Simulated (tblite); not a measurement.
**Geometry relaxation, with input and output: C5H9NO2 (part 4 of 4)**

C5H9NO2, SMILES O=[N+]([O-])C1CCCC1; GFN2-xTB geometry optimisation, gas phase (tblite 0.8.0). 

Geometry of the input (Å):
```
O  2.1345  1.5737  -0.7894
N  2.0174  0.4822  -0.1742
O  3.1104  -0.4092  -0.1093
C  0.7819  0.1735  0.4724
C  0.2806  -1.1250  -0.1460
C  -1.1082  -0.7511  -0.7077
C  -1.5130  0.2185  0.3919
C  -0.3070  1.1679  0.3101
H  0.9102  -0.0331  1.5702
H  0.0771  -1.8939  0.6299
H  0.9314  -1.5031  -0.9559
H  -0.9545  -0.1723  -1.6510
H  -1.7540  -1.6113  -0.8189
H  -2.4666  0.6935  0.2362
H  -1.4131  -0.3164  1.3572
H  -0.3451  1.9445  1.0998
H  -0.3889  1.5736  -0.7252
```

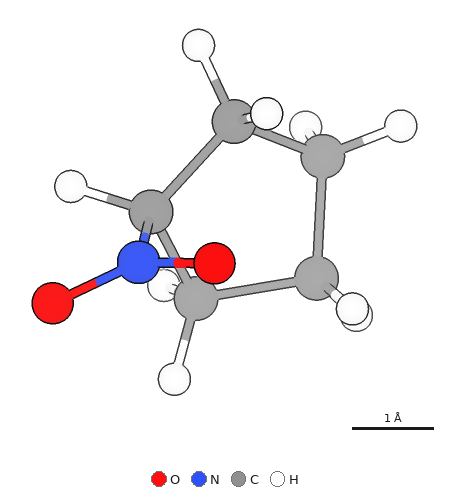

The geometry at step 95 of the log (ball-and-stick view, seen at a tilt).

Trajectory as extended XYZ, continued:
```
17
Properties=species:S:1:pos:R:3:forces:R:3 step=86 energy=-714.94779
O     1.5254    1.3184   -1.3479    0.1320  -0.1680   0.1540
N     1.8711    0.5292   -0.5004    0.0340  -0.0060  -0.1040
O     2.9628    0.0070   -0.4320   -0.2160   0.1600  -0.0420
C     0.8853    0.0988    0.5254    0.0080   0.0030   0.0030
C     0.2654   -1.2220    0.0342    0.0300  -0.0110  -0.0210
C    -0.9790   -0.7714   -0.7231    0.0040  -0.0020   0.0280
C    -1.5299    0.3318    0.1764    0.0090   0.0350   0.0050
C    -0.2813    1.0820    0.6633    0.0230   0.0110   0.0150
H     1.4624   -0.0522    1.4393    0.0050   0.0320   0.0160
H    -0.0031   -1.8282    0.9011   -0.0550   0.0270  -0.0350
H     0.9564   -1.7986   -0.5778    0.0500  -0.0190  -0.0220
H    -0.6952   -0.3640   -1.6961   -0.0230   0.0180   0.0590
H    -1.6896   -1.5799   -0.8824    0.0080  -0.0090   0.0170
H    -2.2189    0.9882   -0.3485   -0.0300   0.0180  -0.0030
H    -2.0527   -0.1078    1.0280   -0.0010  -0.0180  -0.0490
H    -0.3924    1.4231    1.6911    0.0140  -0.0170   0.0100
H    -0.0937    1.9576    0.0392    0.0080  -0.0550  -0.0310
17
Properties=species:S:1:pos:R:3:forces:R:3 step=88 energy=-714.94955
O     1.5504    1.3277   -1.3305    0.0040   0.0050  -0.0330
N     1.8796    0.5282   -0.4912    0.0090  -0.0160   0.0120
O     2.9659    0.0014   -0.4208   -0.0500   0.0250   0.0140
C     0.8837    0.0988    0.5249    0.0070  -0.0080  -0.0030
C     0.2658   -1.2207    0.0264    0.0320  -0.0070  -0.0040
C    -0.9850   -0.7722   -0.7216    0.0120   0.0020   0.0180
C    -1.5323    0.3287    0.1820    0.0060   0.0220   0.0060
C    -0.2819    1.0844    0.6535    0.0190  -0.0200   0.0160
H     1.4527   -0.0519    1.4448   -0.0090   0.0210  -0.0060
H    -0.0001   -1.8301    0.8912   -0.0400  -0.0020  -0.0300
H     0.9573   -1.7916   -0.5916    0.0270  -0.0120  -0.0030
H    -0.7107   -0.3619   -1.6949   -0.0070   0.0230   0.0230
H    -1.6935   -1.5830   -0.8775    0.0030  -0.0100   0.0200
H    -2.2307    0.9817   -0.3347   -0.0260   0.0110  -0.0020
H    -2.0423   -0.1151    1.0387   -0.0120  -0.0110  -0.0300
H    -0.3876    1.4381    1.6767    0.0050   0.0090   0.0320
H    -0.0982    1.9494    0.0147    0.0200  -0.0340  -0.0310
17
Properties=species:S:1:pos:R:3:forces:R:3 step=90 energy=-714.95101
O     1.5264    1.2846   -1.3622    0.0850  -0.1390   0.1110
N     1.8768    0.5263   -0.4894    0.0590   0.0630  -0.0800
O     2.9826    0.0439   -0.3859   -0.1420   0.0820  -0.0410
C     0.8850    0.0946    0.5266    0.0050  -0.0050  -0.0190
C     0.2657   -1.2221    0.0213   -0.0080   0.0010   0.0080
C    -0.9859   -0.7686   -0.7224    0.0040   0.0160  -0.0030
C    -1.5299    0.3326    0.1837   -0.0170  -0.0130   0.0000
C    -0.2778    1.0829    0.6574   -0.0050  -0.0130   0.0060
H     1.4549   -0.0575    1.4452   -0.0050   0.0080   0.0040
H    -0.0052   -1.8316    0.8839   -0.0180  -0.0230  -0.0130
H     0.9544   -1.7947   -0.5997    0.0120   0.0110   0.0160
H    -0.7120   -0.3549   -1.6933    0.0000   0.0260  -0.0110
H    -1.6972   -1.5776   -0.8802    0.0210   0.0080   0.0260
H    -2.2308    0.9874   -0.3291    0.0080   0.0010   0.0000
H    -2.0392   -0.1149    1.0375   -0.0300  -0.0150   0.0110
H    -0.3835    1.4370    1.6811    0.0130   0.0040   0.0070
H    -0.0915    1.9449    0.0158    0.0170  -0.0120  -0.0200
17
Properties=species:S:1:pos:R:3:forces:R:3 step=93 energy=-714.95292
O     1.5427    1.2308   -1.3815    0.0480  -0.0540   0.0510
N     1.8935    0.5225   -0.4693    0.0230   0.0190  -0.0490
O     3.0110    0.0853   -0.3160   -0.0750   0.0480  -0.0210
C     0.8837    0.0915    0.5275   -0.0070   0.0090  -0.0100
C     0.2649   -1.2188    0.0016   -0.0250   0.0120   0.0120
C    -0.9969   -0.7621   -0.7251    0.0070   0.0210  -0.0070
C    -1.5330    0.3271    0.1993   -0.0070  -0.0080   0.0130
C    -0.2762    1.0864    0.6442   -0.0120   0.0040   0.0000
H     1.4354   -0.0631    1.4571   -0.0080  -0.0210  -0.0170
H    -0.0026   -1.8413    0.8558    0.0060  -0.0390  -0.0130
H     0.9518   -1.7801   -0.6326   -0.0090   0.0240   0.0300
H    -0.7417   -0.3359   -1.6958    0.0280   0.0110   0.0000
H    -1.7053   -1.5745   -0.8797    0.0210   0.0140   0.0200
H    -2.2532    0.9799   -0.2894    0.0140  -0.0140  -0.0060
H    -2.0157   -0.1336    1.0619   -0.0230   0.0030   0.0170
H    -0.3721    1.4703    1.6590    0.0170  -0.0020  -0.0290
H    -0.0933    1.9277   -0.0270    0.0040  -0.0260   0.0080
17
Properties=species:S:1:pos:R:3:forces:R:3 step=95 energy=-714.95369
O     1.5506    1.1923   -1.3981    0.0450  -0.0130   0.0360
N     1.9014    0.5206   -0.4595    0.0100  -0.0480  -0.0170
O     3.0247    0.1119   -0.2728   -0.0600   0.0680  -0.0380
C     0.8820    0.0907    0.5274   -0.0140  -0.0010   0.0070
C     0.2638   -1.2159   -0.0080   -0.0050  -0.0090   0.0030
C    -1.0021   -0.7568   -0.7254   -0.0080   0.0020   0.0070
C    -1.5355    0.3244    0.2086   -0.0030   0.0160   0.0150
C    -0.2763    1.0878    0.6377    0.0000   0.0050  -0.0040
H     1.4245   -0.0670    1.4613    0.0010  -0.0260  -0.0030
H     0.0038   -1.8535    0.8380    0.0040  -0.0040  -0.0150
H     0.9498   -1.7671   -0.6515   -0.0010   0.0140   0.0110
H    -0.7558   -0.3231   -1.6954    0.0330  -0.0050   0.0140
H    -1.7076   -1.5715   -0.8767   -0.0010   0.0030  -0.0050
H    -2.2629    0.9760   -0.2699    0.0000  -0.0050  -0.0160
H    -2.0083   -0.1395    1.0753   -0.0020   0.0010   0.0130
H    -0.3648    1.4856    1.6472    0.0090   0.0120  -0.0170
H    -0.0943    1.9171   -0.0481   -0.0090  -0.0080   0.0070
17
Properties=species:S:1:pos:R:3:forces:R:3 step=97 energy=-714.95412
O     1.5471    1.1964   -1.3977   -0.0080   0.0160  -0.0160
N     1.8978    0.5212   -0.4626    0.0240  -0.0360   0.0120
O     3.0221    0.1155   -0.2795   -0.0170   0.0240  -0.0110
C     0.8813    0.0895    0.5267    0.0050  -0.0130   0.0060
C     0.2628   -1.2176   -0.0054   -0.0030  -0.0010   0.0040
C    -1.0007   -0.7565   -0.7247   -0.0030  -0.0050   0.0040
C    -1.5353    0.3259    0.2074   -0.0070  -0.0010   0.0060
C    -0.2761    1.0867    0.6394    0.0030  -0.0020   0.0020
H     1.4275   -0.0690    1.4578    0.0040  -0.0180   0.0130
H     0.0002   -1.8537    0.8405    0.0060  -0.0030   0.0000
H     0.9499   -1.7707   -0.6457   -0.0020   0.0100  -0.0010
H    -0.7488   -0.3234   -1.6933    0.0160  -0.0040   0.0030
H    -1.7068   -1.5699   -0.8763   -0.0110  -0.0040  -0.0200
H    -2.2604    0.9770   -0.2753    0.0030  -0.0010  -0.0060
H    -2.0114   -0.1373    1.0727   -0.0040   0.0040   0.0100
H    -0.3635    1.4810    1.6500    0.0020   0.0220  -0.0060
H    -0.0926    1.9168   -0.0440   -0.0100   0.0120   0.0000
17
Properties=species:S:1:pos:R:3:forces:R:3 step=99 energy=-714.95438
O     1.5442    1.1837   -1.4048   -0.0020  -0.0200   0.0210
N     1.8984    0.5201   -0.4618    0.0200   0.0110  -0.0080
O     3.0274    0.1324   -0.2691   -0.0320   0.0100  -0.0080
C     0.8811    0.0871    0.5268    0.0130  -0.0090   0.0010
C     0.2609   -1.2182   -0.0068    0.0060  -0.0060   0.0040
C    -1.0019   -0.7544   -0.7253   -0.0010  -0.0120   0.0060
C    -1.5358    0.3256    0.2105    0.0040  -0.0040  -0.0070
C    -0.2753    1.0861    0.6386    0.0100  -0.0020   0.0020
H     1.4261   -0.0736    1.4585    0.0040  -0.0090   0.0060
H    -0.0022   -1.8566    0.8373    0.0050   0.0020   0.0070
H     0.9483   -1.7708   -0.6469   -0.0030   0.0050  -0.0140
H    -0.7475   -0.3188   -1.6925    0.0030  -0.0060   0.0150
H    -1.7081   -1.5674   -0.8791   -0.0110   0.0000  -0.0250
H    -2.2611    0.9768   -0.2716   -0.0040   0.0010   0.0020
H    -2.0100   -0.1388    1.0767    0.0030   0.0090  -0.0040
H    -0.3588    1.4847    1.6476   -0.0060   0.0190   0.0040
H    -0.0927    1.9140   -0.0479   -0.0070   0.0100  -0.0030
17
Properties=species:S:1:pos:R:3:forces:R:3 step=102 energy=-714.95470
O     1.5446    1.1641   -1.4113    0.0090  -0.0210   0.0190
N     1.9016    0.5184   -0.4567   -0.0100   0.0230  -0.0080
O     3.0341    0.1510   -0.2493   -0.0040  -0.0010  -0.0070
C     0.8811    0.0844    0.5276   -0.0050   0.0050   0.0020
C     0.2599   -1.2190   -0.0109   -0.0020  -0.0020  -0.0010
C    -1.0050   -0.7537   -0.7248   -0.0010   0.0050   0.0030
C    -1.5358    0.3241    0.2154   -0.0010   0.0050  -0.0020
C    -0.2738    1.0869    0.6353   -0.0040   0.0030   0.0020
H     1.4217   -0.0794    1.4616    0.0000  -0.0020  -0.0010
H     0.0005   -1.8625    0.8301    0.0050  -0.0020   0.0110
H     0.9458   -1.7657   -0.6572    0.0030  -0.0060  -0.0130
H    -0.7500   -0.3130   -1.6895    0.0000  -0.0020   0.0060
H    -1.7126   -1.5647   -0.8850    0.0050   0.0060  -0.0010
H    -2.2656    0.9744   -0.2611   -0.0030   0.0030  -0.0030
H    -2.0041   -0.1402    1.0846    0.0040  -0.0030   0.0000
H    -0.3547    1.4975    1.6401   -0.0030  -0.0050   0.0000
H    -0.0949    1.9095   -0.0590    0.0070  -0.0070  -0.0050
17
Properties=species:S:1:pos:R:3:forces:R:3 step=104 energy=-714.95475
O     1.5450    1.1575   -1.4132   -0.0010   0.0000   0.0000
N     1.9019    0.5181   -0.4548   -0.0010  -0.0010   0.0010
O     3.0351    0.1549   -0.2436    0.0020   0.0010  -0.0030
C     0.8806    0.0842    0.5282   -0.0020   0.0020   0.0010
C     0.2599   -1.2191   -0.0121    0.0010   0.0020   0.0000
C    -1.0056   -0.7531   -0.7242   -0.0010   0.0050   0.0000
C    -1.5358    0.3241    0.2165   -0.0060   0.0030   0.0030
C    -0.2737    1.0875    0.6344   -0.0050   0.0000   0.0000
H     1.4206   -0.0803    1.4624   -0.0020  -0.0010   0.0030
H     0.0022   -1.8648    0.8279    0.0060   0.0010   0.0050
H     0.9456   -1.7633   -0.6612   -0.0010  -0.0050  -0.0040
H    -0.7509   -0.3112   -1.6881    0.0020   0.0000  -0.0050
H    -1.7134   -1.5636   -0.8855    0.0020   0.0010   0.0000
H    -2.2672    0.9739   -0.2585    0.0000   0.0020  -0.0030
H    -2.0020   -0.1409    1.0865    0.0010  -0.0030   0.0030
H    -0.3546    1.5004    1.6381    0.0000  -0.0030   0.0000
H    -0.0946    1.9077   -0.0626    0.0060  -0.0030  -0.0020
```

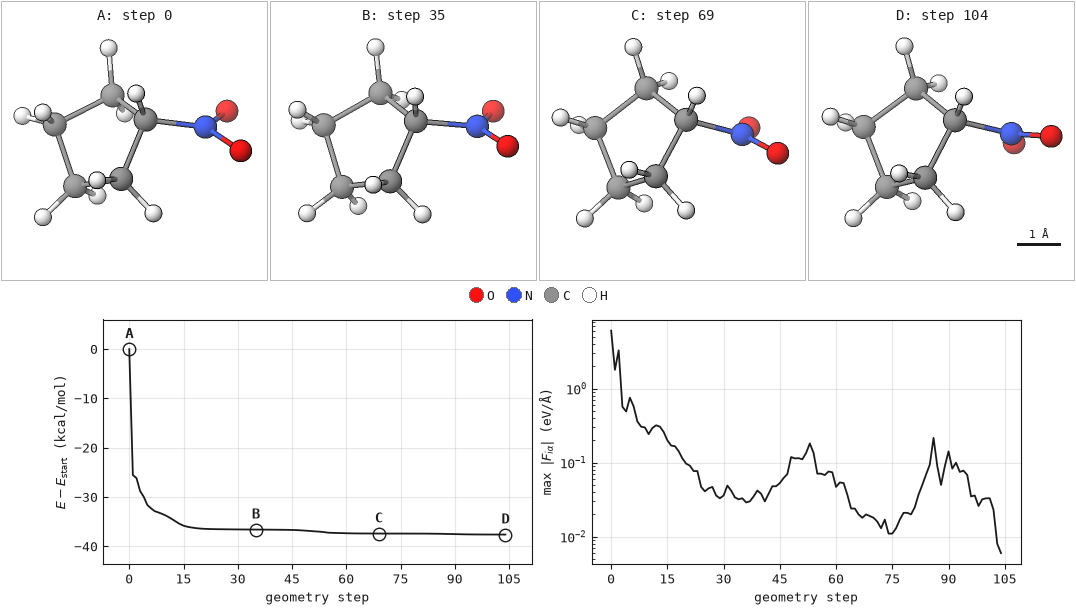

Frames of the relaxation (ball-and-stick view, seen at a tilt) above the curves, on which the letters mark them (steps are counted from 0).

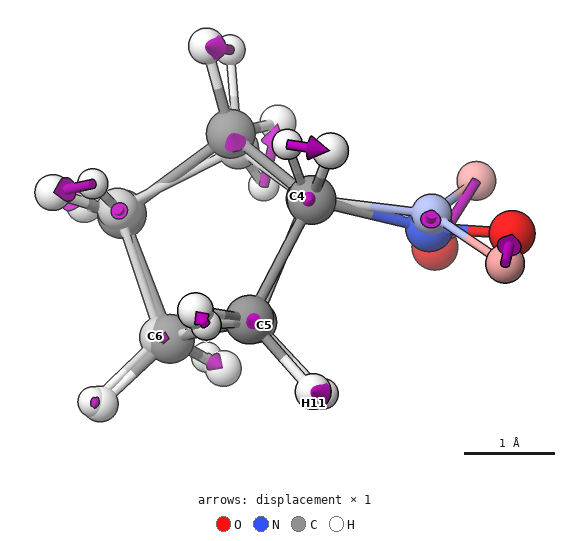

Start (faint) and end (solid) with the displacements as pink arrows, at true length (ball-and-stick view, seen at a tilt). The two geometries are laid on each other by the best rigid fit. Over 104 geometry steps the energy falls by 37.6 kcal/mol. The largest force component goes from 6.1 to 0.006 eV/Å. The largest move after the best rigid fit is that of O1, 0.94 Å. Largest moves by element: O 0.94 Å, H 0.79 Å, C 0.33 Å, N 0.29 Å. Among the contacts that change: N2–O3 1.412 → 1.209 Å, N2–C4 1.428 → 1.482 Å, O1–N2 1.258 → 1.206 Å, C4–C8 1.484 → 1.533 Å. Among the angles that change: C7–C8–H17 102.5° → 109.6°, C4–C8–C7 99.0° → 106.0°, N2–C4–H9 112.5° → 105.7°. (Atoms are counted from 1 in the order of the input.)

Summary:

| quantity | value |
| --- | --- |
| outcome | converged |
| total energy | −714.9548 eV |
| hardware | 1 CPU thread, shared host |
| peak memory | 0.18 GiB |

Time and hardware: the GFN2-xTB geometry optimisation behind this (17 atoms in its input) took 0.47 s on one thread of Arm Neoverse V2. The machine was shared, so the time is rough.
